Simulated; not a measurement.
**C2H2F2HfO (SMILES C#[C][Hf]([OH])([F])[F]): density, localisation and related maps**

The calculation's input:

```
crystal:
  periodic: [false, false, false]
  atoms:
    - {symbol: C, position_ang: [2.182253, -1.018791, -0.741519]}
    - {symbol: C, position_ang: [1.203065, -0.408259, -0.364660]}
    - {symbol: Hf, position_ang: [-0.532098, 0.729385, 0.319355]}
    - {symbol: O, position_ang: [-2.043616, -0.418843, 0.298953]}
    - {symbol: F, position_ang: [-0.797065, 2.211071, -0.845351]}
    - {symbol: F, position_ang: [-0.196164, 1.368011, 2.080449]}
    - {symbol: H, position_ang: [3.043471, -1.554999, -1.072755]}
    - {symbol: H, position_ang: [-2.859847, -0.907574, 0.325528]}
basis:
  gaussian: {orbitals: def2-TZVPP}
hamiltonian: {xc: pbe0, dispersion: d4}
output: {orbitals: {seedname: orbitals}}
```

Run with:

```sh
dft run in.yaml --threads 4 --pin off --events-out ev --progress --plain --max-ram 10444MiB
```

Geometry: PBE0-D4/def2-TZVP; core potentials replace the inner electrons of Hf.

Computed with RKS PBE0-D4/def2-TZVPP.

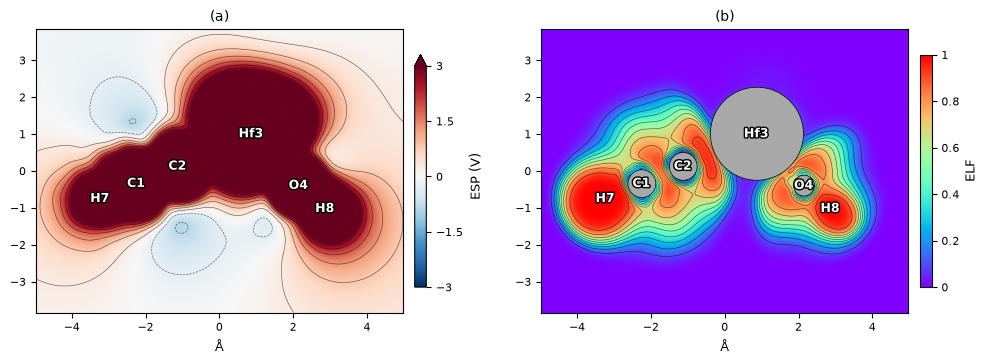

Figure 1. (a) electrostatic potential; (b) electron localisation function on the plane of atoms C2, Hf3 and O4. Grey discs cover the atomic cores in the ELF map.

Q: Read the bonding off the picture.

A: The section cuts through C, Hf, O and H sites.
C–C (1.21 Å): the ELF peaks at about 0.85 between the atoms: a multiple bond.
Hf–O (1.90 Å): the ELF peaks at about 0.80 in the valence shell of O, 0.5 Å from its nucleus, and drops to about 0.20 between the two atoms.
C–Hf (2.18 Å): the ELF peaks at about 0.95 in the valence shell of C, 0.7 Å from its nucleus, and is about 0.35 at the midpoint.
O–H (0.95 Å): the ELF climbs to about 1 towards the hydrogen, as it does in any bond to H (a covalent bond by its length).
C–H (1.07 Å): the ELF climbs to about 1 towards the hydrogen (a covalent bond by its length).
In this plane, outside the dense part of the molecule, the potential is most negative (−0.9 V) near C2.

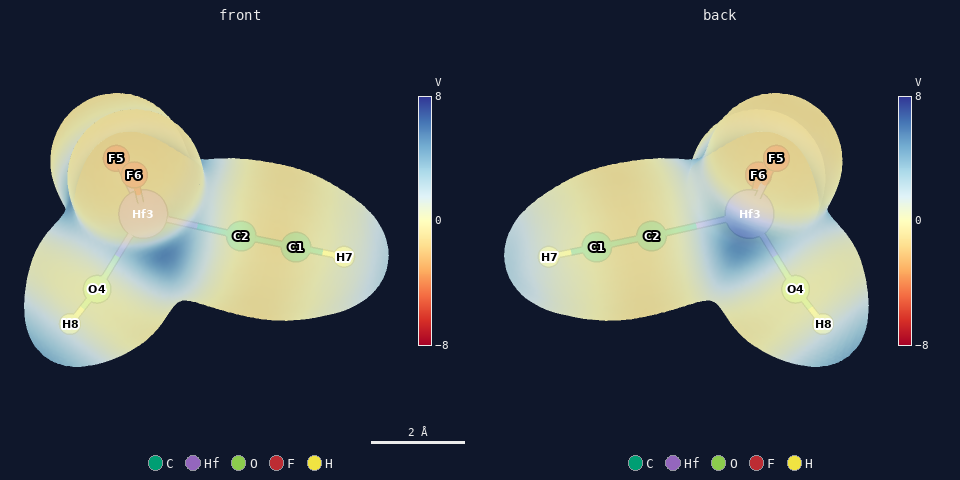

Figure 2. The molecular electrostatic potential painted on the density surface at 0.004 e/bohr³, seen from the front and from behind; the colour scale runs from red (negative) to blue (positive).

Q: Describe the electrostatic potential map.

A: The most negative region (about −1.2 V, or −28 kcal/mol for a unit charge) lies over F5 and F6, the most positive (about +5.8 V, or +134 kcal/mol for a unit charge) over Hf3.

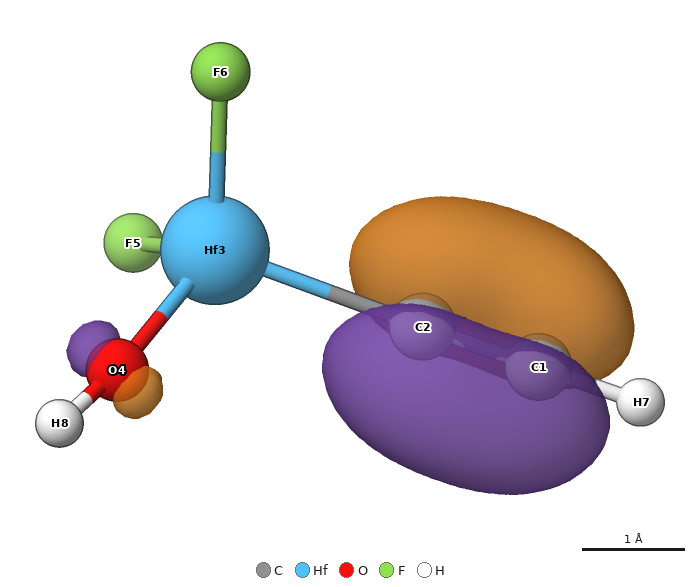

Figure 3. The HOMO at ±0.15 Å⁻³ᐟ² (orange and purple are the two phases), seen at a tilt.

Q: Where does this orbital lie, and at what energy?

A: By Hirshfeld shares it lies mainly on C1 (about 45 %) and C2 (about 45 %); π-bonding across C1–C2. Its energy is −8.33 eV.

Cost: the PBE0-D4/def2-TZVPP single point behind this (8 atoms in its input) took 2.8 s of wall time on 4 threads of Arm Neoverse V2. The host was shared with other jobs. The program was a development build.
